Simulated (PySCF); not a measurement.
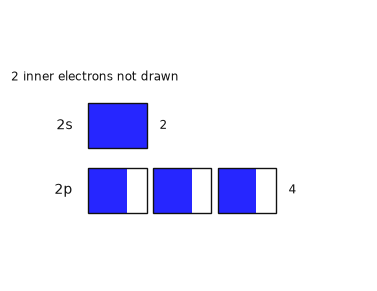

The outer shells of the nominal configuration: a box for each of the 2l + 1 orbitals, shaded by the share of the shell that is filled, with the electron count at the right.

**Ne²⁺: atomic calculation**

Ne²⁺, configuration 1s2 2s2 2p4, multiplicity 3. Computed at this level: unrestricted BHandHLYP, aug-cc-pVQZ plus 1 even-tempered diffuse shell per l, non-relativistic, point nucleus (PySCF).

**The input**
```python
from pyscf import gto, scf, dft, mp, cc
import basis_set_exchange as bse
mol = gto.M(atom="Ne 0 0 0", charge=2, spin=2, symmetry="D2h",
            basis=gto.basis.parse(bse.get_basis("aug-cc-pVQZ", elements=["Ne"], fmt="nwchem", augment_diffuse=1)))
mf = dft.UKS(mol, xc="BHANDHLYP")
mf.irrep_nelec = {'Ag': (2, 2), 'B1u': (1, 0), 'B2u': (1, 1), 'B3u': (1, 0)}
mf.kernel()
```

The script is an equivalent of what the driver set up; the driver started from orbitals of its own, so the log can be shorter than this script's would be, and it computed the properties (radii, ⟨L²⟩, response) afterwards. It held the occupations shell by shell, which the script's counts by irreducible representation don't always enforce.

Hardware: 1 CPU thread, shared host.

**The program's output (extracts)**
```
damping factor = 0
level_shift factor = 0
DIIS = <class 'pyscf.scf.diis.CDIIS'>
diis_start_cycle = 1
diis_space = 10
diis_damp = 0
SCF conv_tol = 1e-09
SCF conv_tol_grad = None
number electrons alpha = 5  beta = 3
XC functionals = BHANDHLYP
    A. D. Becke.,  J. Chem. Phys. 98, 1372 (1993)
    Defined through Gaussian implementation.
cycle= 1 E= -126.658997212787  delta_E= -0.00481  |g|= 0.0189  |ddm|= 0.148
cycle= 2 E= -126.659057111187  delta_E= -5.99e-05  |g|= 0.00297  |ddm|= 0.00782
cycle= 3 E= -126.659058843025  delta_E= -1.73e-06  |g|= 0.000758  |ddm|= 0.00273
cycle= 4 E= -126.659058934481  delta_E= -9.15e-08  |g|= 6.71e-05  |ddm|= 0.000785
cycle= 5 E= -126.659058936072  delta_E= -1.59e-09  |g|= 7.32e-06  |ddm|= 0.000106
cycle= 6 E= -126.659058936089  delta_E= -1.68e-11  |g|= 2.13e-07  |ddm|= 1.25e-05
converged SCF energy = -126.659058936089  <S^2> = 2.0020596  2S+1 = 3.0013728
```

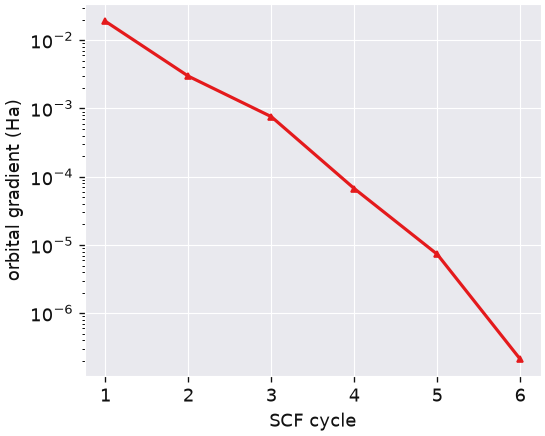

Convergence: orbital gradient against the SCF cycle. The residual falls at every step. It goes from 0.019 to 2.1×10⁻⁷ in 6 steps.

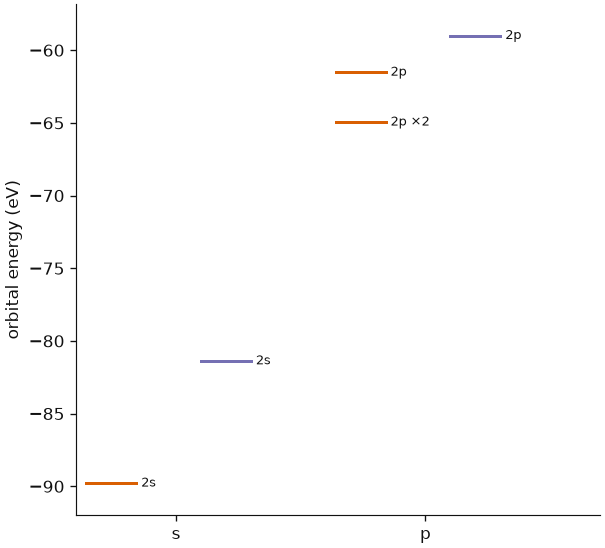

Orbital energies of the mean field, from the top down to −89.8 eV, by angular momentum, α spin at the left of each column and β at the right; ×n counts the orbitals under one label. The highest filled orbital is 2p β at −59.0 eV, the lowest empty one p β at −44.7 eV.

**Summary**

- outcome: converged
- total energy: −126.659059 hartree
- kinetic energy: 126.436528 hartree
- ⟨S²⟩: 2.002
- ⟨L²⟩: 2.00
- SCF iterations: 6
- CPU time: 1.7 s (integrals apart)
